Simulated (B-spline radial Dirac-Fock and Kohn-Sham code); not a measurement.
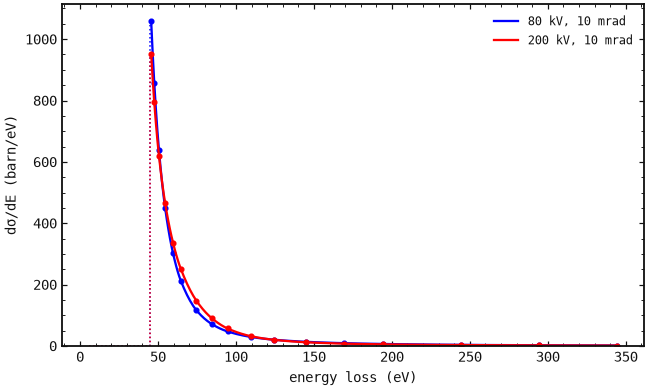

Figure. Energy-differential cross section of an inner-shell edge in electron energy loss, for the beam voltage and collection angle in the key. System: neutral Ac, P1 (6s) edge at 44.6 eV (a computed orbital energy). Computed with a B-spline radial atomic code: the first Born approximation on oscillator strengths in a Dirac–Hartree–Slater potential with a Latter tail, continuum alone (no white lines or fine structure).

The spectrum shows a saw-tooth edge that is largest at threshold: 1100 b/eV just above threshold, 1100 b/eV at most and 1.3 b/eV 300 eV higher, for 80 kV, 10 mrad. Integrated over the first 100 eV that is 14800 b. For 200 kV, 10 mrad the peak is 950 b/eV.
